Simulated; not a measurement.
**pyrimidine-2,5-diyl with direct metal-carbon ends, between Au (111) faces with adatoms**

Aim: how well does this molecule conduct, and through which levels?

Program: an electronic-structure code. Level of theory: DFT PBE, plane waves, PAW; relaxation of a junction, electrodes held but for their tips, in the first sound run; inputs show where later runs differ. Results are calculated unless marked as measured.

## (1) The structure

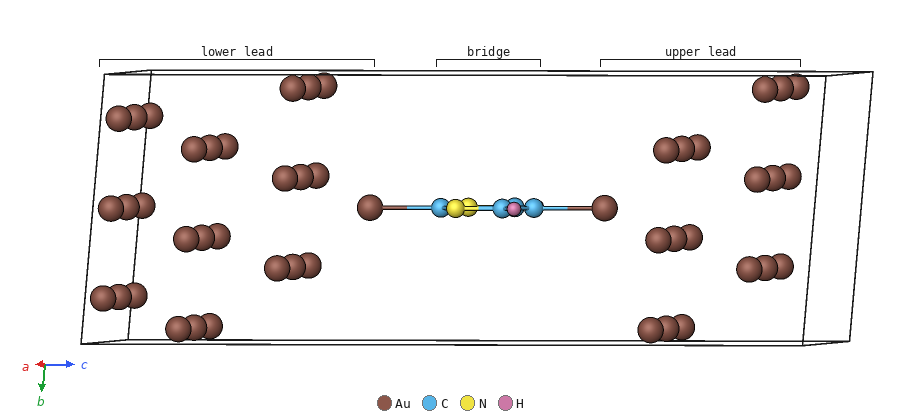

Start, viewed from the side, with the c axis across the page; gold brown, carbon blue, nitrogen yellow, hydrogen pink.

The cell holds 55 atoms: 47 Au, 4 C, 2 N and 2 H. Its edges and angles: a = 8.825 Å, b = 8.825 Å, c = 20.853 Å, α = 90.0°, β = 90.0°, γ = 60.0°. Electrodes: Au (111) 3x3 face with an adatom; the apex atoms were set 6.779 Å apart; the free molecule is c1cncnc1. Regions: lower lead, 28 atoms (28 Au); bridge, 8 atoms (4 C, 2 N and 2 H); upper lead, 19 atoms (19 Au). The structure is stacked along c, and the current runs across the ab planes.

## (2) Relaxing the junction

The bridge and the electrodes' tips relax, while 45 atoms stay at the lead's spacing, so that the ends still repeat as a lead.

The input, input.yaml:

```yaml
crystal:
  lattice:
    - [8.8246926292, 0.0, 0.0]
    - [4.4123463146, 7.6424079975, 0.0]
    - [0.0, 0.0, 20.8534219637]
  atoms:
    - { symbol: Au, position: [0.833333333, 0.833333333, 0.0] }
    - { symbol: Au, position: [0.833333333, 0.166666667, 0.0] }
    - { symbol: Au, position: [0.833333333, 0.5, 0.0] }
    - { symbol: Au, position: [0.166666667, 0.833333333, 0.0] }
    - { symbol: Au, position: [0.166666667, 0.166666667, 0.0] }
    - { symbol: Au, position: [0.166666667, 0.5, 0.0] }
    - { symbol: Au, position: [0.5, 0.833333333, 0.0] }
    - { symbol: Au, position: [0.5, 0.166666667, 0.0] }
    - { symbol: Au, position: [0.5, 0.5, 0.0] }
    - { symbol: Au, position: [0.944444444, 0.944444444, 0.115174244] }
    - { symbol: Au, position: [0.944444444, 0.277777778, 0.115174244] }
    - { symbol: Au, position: [0.944444444, 0.611111111, 0.115174244] }
    - { symbol: Au, position: [0.277777778, 0.944444444, 0.115174244] }
    - { symbol: Au, position: [0.277777778, 0.277777778, 0.115174244] }
    - { symbol: Au, position: [0.277777778, 0.611111111, 0.115174244] }
    - { symbol: Au, position: [0.611111111, 0.944444444, 0.115174244] }
    - { symbol: Au, position: [0.611111111, 0.277777778, 0.115174244] }
    - { symbol: Au, position: [0.611111111, 0.611111111, 0.115174244] }
    - { symbol: Au, position: [0.055555556, 0.055555556, 0.230348489] }
    - { symbol: Au, position: [0.055555556, 0.388888889, 0.230348489] }
    - { symbol: Au, position: [0.055555556, 0.722222222, 0.230348489] }
    - { symbol: Au, position: [0.388888889, 0.055555556, 0.230348489] }
    - { symbol: Au, position: [0.388888889, 0.388888889, 0.230348489] }
    - { symbol: Au, position: [0.388888889, 0.722222222, 0.230348489] }
    - { symbol: Au, position: [0.722222222, 0.055555556, 0.230348489] }
    - { symbol: Au, position: [0.722222222, 0.388888889, 0.230348489] }
    - { symbol: Au, position: [0.722222222, 0.722222222, 0.230348489] }
    - { symbol: Au, position: [0.5, 0.5, 0.337460536] }
    - { symbol: C, position: [0.499999324, 0.500001213, 0.435564339] }
    - { symbol: "N", position: [0.364428644, 0.500001512, 0.464758156] }
    - { symbol: C, position: [0.368048162, 0.500001263, 0.529289022] }
    - { symbol: C, position: [0.499999525, 0.500000952, 0.564435661] }
    - { symbol: C, position: [0.631950552, 0.500001267, 0.529289012] }
    - { symbol: "N", position: [0.635569877, 0.500001235, 0.464758145] }
    - { symbol: H, position: [0.258058007, 0.500001137, 0.552653355] }
    - { symbol: H, position: [0.741940827, 0.50000129, 0.552653285] }
    - { symbol: Au, position: [0.5, 0.5, 0.662539464] }
    - { symbol: Au, position: [0.277777778, 0.277777778, 0.769651511] }
    - { symbol: Au, position: [0.277777778, 0.611111111, 0.769651511] }
    - { symbol: Au, position: [0.277777778, 0.944444444, 0.769651511] }
    - { symbol: Au, position: [0.611111111, 0.277777778, 0.769651511] }
    - { symbol: Au, position: [0.611111111, 0.611111111, 0.769651511] }
    - { symbol: Au, position: [0.611111111, 0.944444444, 0.769651511] }
    - { symbol: Au, position: [0.944444444, 0.277777778, 0.769651511] }
    - { symbol: Au, position: [0.944444444, 0.611111111, 0.769651511] }
    - { symbol: Au, position: [0.944444444, 0.944444444, 0.769651511] }
    - { symbol: Au, position: [0.388888889, 0.388888889, 0.884825756] }
    - { symbol: Au, position: [0.388888889, 0.722222222, 0.884825756] }
    - { symbol: Au, position: [0.388888889, 0.055555556, 0.884825756] }
    - { symbol: Au, position: [0.722222222, 0.388888889, 0.884825756] }
    - { symbol: Au, position: [0.722222222, 0.722222222, 0.884825756] }
    - { symbol: Au, position: [0.722222222, 0.055555556, 0.884825756] }
    - { symbol: Au, position: [0.055555556, 0.388888889, 0.884825756] }
    - { symbol: Au, position: [0.055555556, 0.722222222, 0.884825756] }
    - { symbol: Au, position: [0.055555556, 0.055555556, 0.884825756] }
kpoints:
  mp_grid: { grid: [2, 2, 1] }
scf:
  occupations: { method: fermi_dirac, width: 0.1 }
hamiltonian:
  xc: pbe
relax:
  constraints:
    - { sites: [0, 1, 2, 3, 4, 5, 6, 7, 8, 9, 10, 11, 12, 13, 14, 15, 16, 17, 18, 19, 20, 21, 22, 23, 24, 25, 26, 37, 38, 39, 40, 41, 42, 43, 44, 45, 46, 47, 48, 49, 50, 51, 52, 53, 54] }
  f_tol: 0.05
  max_steps: 35
```

The run is started by

```
dft run input.yaml --threads 4 --pin off --max-ram 16384MiB --backend cpu --events-out ev --progress --plain --runs-dir out
```

Numbers of over 12 decimals in the logs are rounded to 6 here.

Output:

```text
Warning: the atoms were moved onto the symmetric positions of the space group found under crystal.symmetry.tolerance 1.0e-5 (fractional; no operation is sought that the atoms, as they stand in a round, miss by more than twice it, and no atom is moved by as much as it), and the run uses the moved positions. Before a round's move an operation carried an atom to 2.31e-6 Å from where it should land, the largest such dist [...]
Engine: dft, x86_64-unknown-linux-gnu
Pseudopotentials: kind: paw
Pseudopotential: Au, paw, valence charge 19, recommended cutoff 420 eV (normal), Au.paw
Pseudopotential: C, paw, valence charge 4, recommended cutoff 420 eV (normal), C.paw
Pseudopotential: N, paw, valence charge 5, recommended cutoff 420 eV (normal), N.paw
Pseudopotential: H, paw, valence charge 1, recommended cutoff 420 eV (normal), H.paw
Functional definition: PBE
  parameter kappa = 0.804
  parameter beta = 0.066725
  exchange = pbe_x(kappa = kappa, mu = beta*pi^2/3)
  correlation = pbe_c(beta = beta)
Crystal: 55 atoms, lattice volume = 1406.394 Å³
Basis set: ecut = 420 eV, 27483 PW (Γ), exchange–correlation on 120×120×288 points (8 copies of the dense FFT grid, shifted against one another)
Bands: 553, of which v1, the nominal top of the filled ones, is band 461 counted from 1 (460 counted from 0)
Symmetry: 2 space group operations
Space group: Cm (ITA 8), of the structure as read, at distance tolerance 1.1e-4 Å
k-points: 3 of 4
Non-local potential: Au, projectors of the file, l = 0: 3, l = 1: 2, l = 2: 2, l = 3: 1
Non-local potential: C, projectors of the file, l = 0: 2, l = 1: 2, l = 2: 1
Non-local potential: N, projectors of the file, l = 0: 2, l = 1: 2, l = 2: 1
Non-local potential: H, projectors of the file, l = 0: 2, l = 1: 1
PAW form: soft (Blöchl's): semilocal exchange-correlation on the pseudo side does not see the compensation charge
PAW one-centre angular grid: Au, 590 points (default); XC on 64 Gauss nodes
PAW one-centre angular grid: C, 110 points (default); XC on 64 Gauss nodes
PAW one-centre angular grid: N, 110 points (default); XC on 64 Gauss nodes
PAW one-centre angular grid: H, 110 points (default); XC on 64 Gauss nodes
Initial density: superposition of atomic densities (neutral atoms: chi_scale 0, normalization atom), corrected by the library's trained network
Initial wavefunctions: pseudopotential atomic-orbital guess
Functional: x = pbe(κ = 0.804, μ = 0.219515), c = pbe(β = 0.066725)
SCF iter   1: F=—  HF=-619811.606917 eV  |F-HF|=—  |Δ(HF+E_count)|=         —  Δρ=4.16e-3  dr2=2.83e0  ethr=1.77e-3  ⟨swp⟩=6.0  Hψ=6283  notcnv=0  defer=123
preconditioner: auto → LDOS  [metal: Δε(μ)=0.122 eV  Ē_g=9.080 eV  σ=0.100 eV  W_gap=0.27  n_scr=400 (ndim 8)  ℏωp=23.1 eV  f_vac=0.321  D(μ)=33.59/eV (n_scr^D=210)  β→1.0]
SCF iter   2: F=—  HF=-619811.503613 eV  |F-HF|=—  |Δ(HF+E_count)|=   1.03e-1  Δρ=2.85e-3  dr2=2.07e-1  ethr=3.08e-4  ⟨swp⟩=2.0  Hψ=2015  notcnv=0  defer=193
SCF iter   3: F=—  HF=-619811.486992 eV  |F-HF|=—  |Δ(HF+E_count)|=   1.66e-2  Δρ=1.43e-3  dr2=7.75e-2  ethr=2.25e-5  ⟨swp⟩=2.7  Hψ=3051  notcnv=0  defer=191
SCF iter   4: F=—  HF=-619811.478061 eV  |F-HF|=—  |Δ(HF+E_count)|=   8.93e-3  Δρ=3.82e-4  dr2=1.59e-2  ethr=8.42e-6  ⟨swp⟩=2.0  Hψ=2563  notcnv=0  defer=191
SCF iter   5: F=—  HF=-619811.479620 eV  |F-HF|=—  |Δ(HF+E_count)|=   1.56e-3  Δρ=1.42e-4  dr2=1.25e-3  ethr=1.72e-6  ⟨swp⟩=2.0  Hψ=2293  notcnv=0  defer=191
SCF iter   6: F=—  HF=-619811.479516 eV  |F-HF|=—  |Δ(HF+E_count)|=   1.04e-4  Δρ=4.49e-5  dr2=1.49e-4  ethr=1.36e-7  ⟨swp⟩=2.0  Hψ=2276  notcnv=0  defer=191
SCF iter   7: F=-619811.479489 eV  HF=-619811.479500 eV  |F-HF|=1.16e-5  |Δ(HF+E_count)|=   1.57e-5  Δρ=1.77e-5  dr2=1.32e-5  ethr=6.79e-9  ⟨swp⟩=2.0  Hψ=5234  notcnv=0
SCF 1 converged in 7 iterations: F = -619811.479489 eV  dr2 = 1.32e-5
  greatest PAW one-centre occupation: 1.000 electrons in one spin orbital (limit 2), on the Au atom at site 0 (counted from 0), in its partial waves of l = 0
relax step   1: F+E_penalty+E_count = -619811.47948860 eV  Δ(F+E_penalty+E_count) = +0.000e0 eV  max|allowed force component| = 1.026e0 eV/Å  Δτ_max = 0.0000 Å  (7 SCF iters, dr2 threshold 6.25e-5 eV, accepted)
Initial density: handed on by an earlier stage of this run
Initial wavefunctions: those handed on with the density
iter 1 solved again at ethr=5.26e-6 eV; its pass at ethr=3.10e-3 eV (dr2=4.84e-2 eV) is discarded
SCF iter   1: F=—  HF=-619811.532817 eV  |F-HF|=—  |Δ(HF+E_count)|=         —  Δρ=1.94e-3  dr2=4.72e-2  ethr=5.26e-6  ⟨swp⟩=2.7  Hψ=5034  notcnv=0  defer=193
preconditioner: auto → LDOS  [metal: Δε(μ)=0.142 eV  Ē_g=9.126 eV  σ=0.100 eV  W_gap=0.32  n_scr=400 (ndim 8)  ℏωp=23.1 eV  f_vac=0.322  D(μ)=30.57/eV (n_scr^D=174)  β→1.0]
SCF iter   2: F=—  HF=-619811.529495 eV  |F-HF|=—  |Δ(HF+E_count)|=   3.32e-3  Δρ=8.14e-4  dr2=1.96e-2  ethr=5.12e-6  ⟨swp⟩=3.0  Hψ=3147  notcnv=0  defer=193
SCF iter   3: F=—  HF=-619811.525619 eV  |F-HF|=—  |Δ(HF+E_count)|=   3.88e-3  Δρ=2.19e-4  dr2=1.18e-3  ethr=2.13e-6  ⟨swp⟩=2.7  Hψ=2714  notcnv=0  defer=193
SCF iter   4: F=—  HF=-619811.525379 eV  |F-HF|=—  |Δ(HF+E_count)|=   2.40e-4  Δρ=4.10e-5  dr2=4.13e-5  ethr=1.28e-7  ⟨swp⟩=3.0  Hψ=3085  notcnv=0  defer=193
SCF iter   5: F=-619811.525368 eV  HF=-619811.525375 eV  |F-HF|=6.69e-6  |Δ(HF+E_count)|=   4.80e-6  Δρ=1.26e-5  dr2=7.38e-6  ethr=4.48e-9  ⟨swp⟩=4.0  Hψ=4645  notcnv=0
SCF 2 converged in 5 iterations: F = -619811.525368 eV  dr2 = 7.38e-6
relax step   2: F+E_penalty+E_count = -619811.52536797 eV  Δ(F+E_penalty+E_count) = -4.588e-2 eV  max|allowed force component| = 4.590e-1 eV/Å  Δτ_max = 0.0362 Å  (5 SCF iters, dr2 threshold 6.59e-5 eV, accepted)
SCF iter   1: F=—  HF=-619811.535862 eV  |F-HF|=—  |Δ(HF+E_count)|=         —  Δρ=1.04e-3  dr2=1.93e-2  ethr=1.11e-5  ⟨swp⟩=3.7  Hψ=3640  notcnv=0  defer=193
preconditioner: auto → LDOS  [metal: Δε(μ)=0.137 eV  Ē_g=9.123 eV  σ=0.100 eV  W_gap=0.31  n_scr=400 (ndim 8)  ℏωp=23.1 eV  f_vac=0.321  D(μ)=30.60/eV (n_scr^D=174)  β→1.0]
SCF iter   2: F=—  HF=-619811.535065 eV  |F-HF|=—  |Δ(HF+E_count)|=   7.97e-4  Δρ=7.87e-4  dr2=1.20e-2  ethr=2.09e-6  ⟨swp⟩=3.0  Hψ=3587  notcnv=0  defer=193
SCF iter   3: F=—  HF=-619811.534685 eV  |F-HF|=—  |Δ(HF+E_count)|=   3.79e-4  Δρ=1.55e-4  dr2=4.28e-4  ethr=1.30e-6  ⟨swp⟩=3.0  Hψ=3139  notcnv=0  defer=193
SCF iter   4: F=—  HF=-619811.534606 eV  |F-HF|=—  |Δ(HF+E_count)|=   7.93e-5  Δρ=3.40e-5  dr2=1.99e-5  ethr=4.64e-8  ⟨swp⟩=3.0  Hψ=3085  notcnv=0  defer=193
[...]
relax step   4: F+E_penalty+E_count = -619811.53498646 eV  Δ(F+E_penalty+E_count) = -3.837e-4 eV  max|allowed force component| = 1.120e-2 eV/Å  Δτ_max = 0.0114 Å  (7 SCF iters, accepted)
SCF converged after 7 iterations
Free energy (F): -619811.534986 eV
Harris-Foulkes:  -619811.534986 eV  (|F-HF|=1.78e-8)
Internal energy: -619810.558587 eV  (E = F + TS)
E sigma→0 (E₀):  -619811.046787 eV
Entropy (-TS):   -0.976399 eV (-17.753 meV/atom)
Fermi energy:    9.882173 eV
--- Per-component energies (eV) ---
  E_band       = -18954.319017
  E_kinetic    = 29026.745944
  E_local      = -612511.377334  (includes V_loc(G=0)·N_el)
  E_nonlocal   = 3700.888720
  E_hartree    = 295598.702085
  E_xc         = -11009.604684
  E_vxc        = -13297.301379  (∫ρ·V_xc dr)
  E_paw        = -456873.086296  (= ΣΔE_a)
  E_vpaw       = -17070.751435  (= ΣTr[D̂ρ^β])
  E_aug_tail   = 0.063118  (compensation charges beyond the density's cutoff)
  E_ewald      = 132257.109861
  E_smearing   = -0.976399  (= −TS)
  E_closure    = -0.000000  (closes the sum)
  Σ components = -619811.534986   (vs F -619811.534986, Δ=0.00e0)
--- Forces (eV/Å), atoms counted from 1 ---
  atom   1  Au     0.00000000     0.00381054    -0.00601677
  atom   2  Au     0.00426482    -0.00713962     0.00431049
  atom   3  Au     0.00087684    -0.00064015     0.00333602
  atom   4  Au    -0.00423905     0.00683113     0.00519617
  atom   5  Au     0.00000000    -0.00223273     0.01542671
  atom   6  Au    -0.00087684    -0.00064015     0.00333602
  atom   7  Au     0.00423905     0.00683113     0.00519617
  atom   8  Au    -0.00426482    -0.00713962     0.00431049
  atom   9  Au     0.00000000     0.00006616    -0.00487301
  atom  10  Au    -0.00970829    -0.01012060    -0.24124525
  atom  11  Au    -0.04118818     0.02586526    -0.20995574
  atom  12  Au     0.00000000     0.01419739    -0.24106796
  atom  13  Au     0.00000000    -0.04313840    -0.21326384
  atom  14  Au     0.04118818     0.02586526    -0.20995574
  atom  15  Au     0.01556299    -0.01049698    -0.30209828
  atom  16  Au     0.00970829    -0.01012060    -0.24124525
  atom  17  Au     0.00000000     0.02517935    -0.30348864
  atom  18  Au    -0.01556299    -0.01049698    -0.30209828
  atom  19  Au     0.00518434     0.00000767     0.10362038
  atom  20  Au     0.00000000    -0.00458696     0.10487655
  atom  21  Au    -0.08317011     0.05144026     0.13304885
  atom  22  Au    -0.00518434     0.00000767     0.10362038
  atom  23  Au    -0.16873652    -0.09002732     0.19660887
  atom  24  Au     0.00000000     0.18599956     0.20184552
  atom  25  Au     0.00000000    -0.10374422     0.12947274
  atom  26  Au     0.16873652    -0.09002732     0.19660887
  atom  27  Au     0.08317011     0.05144026     0.13304885
  atom  28  Au     0.00000000    -0.00015057     0.00755288
  atom  29  C      0.00000000     0.00232541     0.00746322
  atom  30  N     -0.00484199    -0.00017478     0.00514058
  atom  31  C      0.00101596    -0.00360164    -0.00095289
  atom  32  C      0.00000000     0.00205197     0.00005669
  atom  33  C     -0.00101596    -0.00360164    -0.00095289
  atom  34  N      0.00484199    -0.00017478     0.00514058
  atom  35  H      0.00820412     0.00156969     0.00047701
  atom  36  H     -0.00820412     0.00156969     0.00047701
  atom  37  Au     0.00000000     0.00030644     0.01120135
  atom  38  Au    -0.07774030    -0.04285328    -0.13188019
  atom  39  Au    -0.12780746     0.06781513    -0.23050798
  atom  40  Au     0.00000000     0.09806235    -0.12336777
[...]
atom  44  Au     0.07774030    -0.04285328    -0.13188019
  atom  45  Au     0.00000000     0.00528640    -0.11474481
  atom  46  Au    -0.00565700    -0.00527072    -0.10261817
  atom  47  Au     0.01149530     0.00946016     0.30832820
  atom  48  Au     0.00000000    -0.02014422     0.30861537
  atom  49  Au    -0.00523480     0.00556480     0.24126443
  atom  50  Au    -0.01149530     0.00946016     0.30832820
  atom  51  Au    -0.04375594    -0.02721710     0.21299269
  atom  52  Au     0.00000000     0.04738948     0.20872423
  atom  53  Au     0.00000000    -0.00773141     0.24570345
  atom  54  Au     0.04375594    -0.02721710     0.21299269
  atom  55  Au     0.00523480     0.00556480     0.24126443
  max |Σ_I F_I| component: 7.52e-5 eV/Å
--- Relaxed structure (4 steps of the walk, 4 accepted, 0 SCFs on fresh bases) ---
  F+E_penalty+E_count = -619811.53498646 eV   max|allowed force component| = 1.120e-2 eV/Å
  atoms:
    - { symbol: Au, position: [0.8333333335, 0.833333, 0.0] }
    - { symbol: Au, position: [0.833333, 0.166667, 0.0] }
    - { symbol: Au, position: [0.833333, 0.500000, 0.0] }
    - { symbol: Au, position: [0.166667, 0.833333, 0.0] }
    - { symbol: Au, position: [0.166667, 0.166667, 0.0] }
    - { symbol: Au, position: [0.166667, 0.500000, 0.0] }
    - { symbol: Au, position: [0.500000, 0.833333, 0.0] }
    - { symbol: Au, position: [0.500000, 0.166667, 0.0] }
    - { symbol: Au, position: [0.500000, 0.500000, 0.0] }
    - { symbol: Au, position: [0.944444, 0.944444, 0.115174244] }
    - { symbol: Au, position: [0.944444, 0.277777778, 0.115174244] }
    - { symbol: Au, position: [0.944444, 0.611111111, 0.115174244] }
    - { symbol: Au, position: [0.277778, 0.944444, 0.115174244] }
    - { symbol: Au, position: [0.277778, 0.277777778, 0.115174244] }
    - { symbol: Au, position: [0.277778, 0.611111111, 0.115174244] }
    - { symbol: Au, position: [0.6111111115, 0.944444, 0.115174244] }
    - { symbol: Au, position: [0.611111, 0.277777778, 0.115174244] }
    - { symbol: Au, position: [0.611111, 0.611111111, 0.115174244] }
    - { symbol: Au, position: [0.055556, 0.055556, 0.230348489] }
    - { symbol: Au, position: [0.055556, 0.388889, 0.230348489] }
    - { symbol: Au, position: [0.055556, 0.722222222, 0.230348489] }
    - { symbol: Au, position: [0.388889, 0.055556, 0.230348489] }
    - { symbol: Au, position: [0.388889, 0.388889, 0.230348489] }
    - { symbol: Au, position: [0.388889, 0.722222222, 0.230348489] }
    - { symbol: Au, position: [0.722222222, 0.055556, 0.230348489] }
    - { symbol: Au, position: [0.722222, 0.388889, 0.230348489] }
    - { symbol: Au, position: [0.722222, 0.722222222, 0.230348489] }
    - { symbol: Au, position: [0.500582, 0.498836, 0.337111] }
    - { symbol: C, position: [0.500627, 0.498747, 0.435233] }
    - { symbol: N, position: [0.366344, 0.499032, 0.463442] }
    - { symbol: C, position: [0.365740, 0.499457, 0.528295] }
    - { symbol: C, position: [0.500261, 0.499478, 0.563901] }
    - { symbol: C, position: [0.634803, 0.499457, 0.528295] }
    - { symbol: N, position: [0.634624, 0.499032, 0.463442] }
    - { symbol: H, position: [0.254028, 0.499693, 0.550894] }
    - { symbol: H, position: [0.746279, 0.499693, 0.550894] }
    - { symbol: Au, position: [0.500536, 0.498928, 0.662143] }
    - { symbol: Au, position: [0.277778, 0.277777778, 0.769652] }
    - { symbol: Au, position: [0.277778, 0.611111111, 0.769652] }
    - { symbol: Au, position: [0.277778, 0.944444, 0.769652] }
    - { symbol: Au, position: [0.611111, 0.277777778, 0.769652] }
    - { symbol: Au, position: [0.611111, 0.611111111, 0.769652] }
    - { symbol: Au, position: [0.6111111115, 0.944444, 0.769652] }
    - { symbol: Au, position: [0.944444, 0.277777778, 0.769652] }
    - { symbol: Au, position: [0.944444, 0.611111111, 0.769652] }
    - { symbol: Au, position: [0.944444, 0.944444, 0.769652] }
    - { symbol: Au, position: [0.388889, 0.388889, 0.884826] }
    - { symbol: Au, position: [0.388889, 0.722222222, 0.884826] }
    - { symbol: Au, position: [0.388889, 0.055556, 0.884826] }
    - { symbol: Au, position: [0.722222, 0.388889, 0.884826] }
    - { symbol: Au, position: [0.722222, 0.722222222, 0.884826] }
    - { symbol: Au, position: [0.722222222, 0.055556, 0.884826] }
    - { symbol: Au, position: [0.055556, 0.388889, 0.884826] }
    - { symbol: Au, position: [0.055556, 0.722222222, 0.884826] }
    - { symbol: Au, position: [0.055556, 0.055556, 0.884826] }
```

It took 2.3 min on 4 threads of Intel Xeon Platinum 8259CL at 2.50GHz (Skylake/Cascade Lake), shared host; peak memory 8.1 GiB.

This run has no spin polarisation although its electron count is odd.

(Continued in part 2 of 3.)

[Logs are printed without paths, hosts, clocks, repeated set-up lines and the standing remarks that a program may print on its own settings, such as how far it seeks lower states.]

[Hosts, paths, dates, database ids (printed as entryN), source tags and the programs' standing remarks are cut or masked in the printed files.]
